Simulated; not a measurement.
# Electronic density of states of h-AlN/h-BN heterobilayer by layer

H-AlN/h-BN heterobilayer. The cell has 142 atoms, relaxed with the functional used here. An RPBE calculation by the program (a plane-wave cutoff of 420 eV and the Γ point alone).

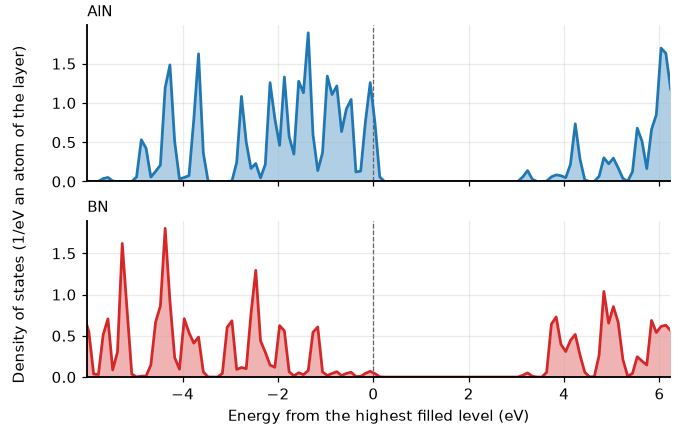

Near the lowest empty level the states are shared between the layers. The highest filled states lie on AlN (92 % of those in the uppermost 0.3 eV). The gap of the stack is 3.2 eV. Gaps from RPBE are as a rule too small.

Measured cost: 2 min on 4 threads of AMD EPYC 7R43 (Zen 3), shared host (SCF and DOS, RPBE+D4, Al28B43N71, 142 atoms, k-mesh 1×1×1, cutoff 420 eV).
